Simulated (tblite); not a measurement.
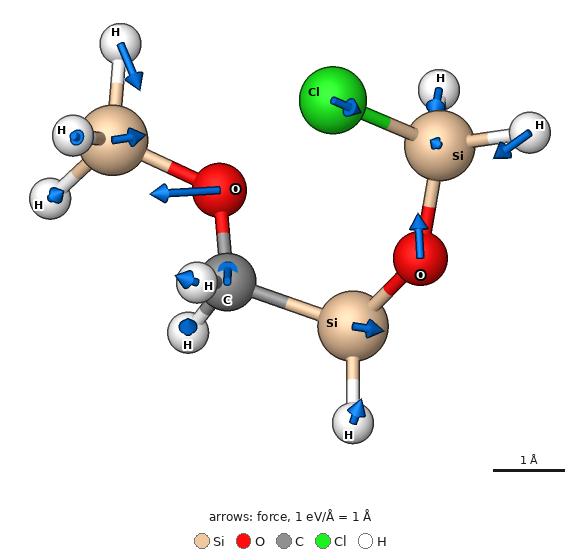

Starting geometry of CH8ClO2Si3 (multiplicity 2) with the computed forces as blue arrows. A ball-and-stick model, seen at a tilt.

These are results of tblite 0.8.0, GFN2-xTB geometry optimisation, gas phase, not measurements. 

Question: Is this structure relaxed? If not, where do the atoms go?

Answer: It isn't relaxed: the largest force vector, on an O atom, is 1.10 eV/Å. The final displacements have little in common with the starting forces (cosine between the two patterns 0.26). After 114 geometry steps the energy has fallen by 37.7 kJ/mol. An H atom moves most after the best rigid fit: 0.87 Å. Largest moves by element: H 0.87 Å, O 0.48 Å, Cl 0.46 Å, Si 0.42 Å, C 0.23 Å. Some distances before and after: O–Si 1.675 → 1.622 Å, Cl–Si 2.046 → 2.007 Å, H–Si 1.488 → 1.454 Å, O–Si 1.650 → 1.617 Å. Among the angles between lasting bonds that change: Si–O–C 117.6° → 128.4°, O–Si–H 109.2° → 98.7°, Si–O–Si 139.5° → 149.0°. Among other motions, groups turn about O–Si by about 40°, O–Si by about 30°.

The GFN2-xTB geometry optimisation behind this (15 atoms in its input) needed 0.85 s on one thread of Arm Neoverse V2, with a peak memory of 0.18 GiB. The host was shared, so the time is rough.
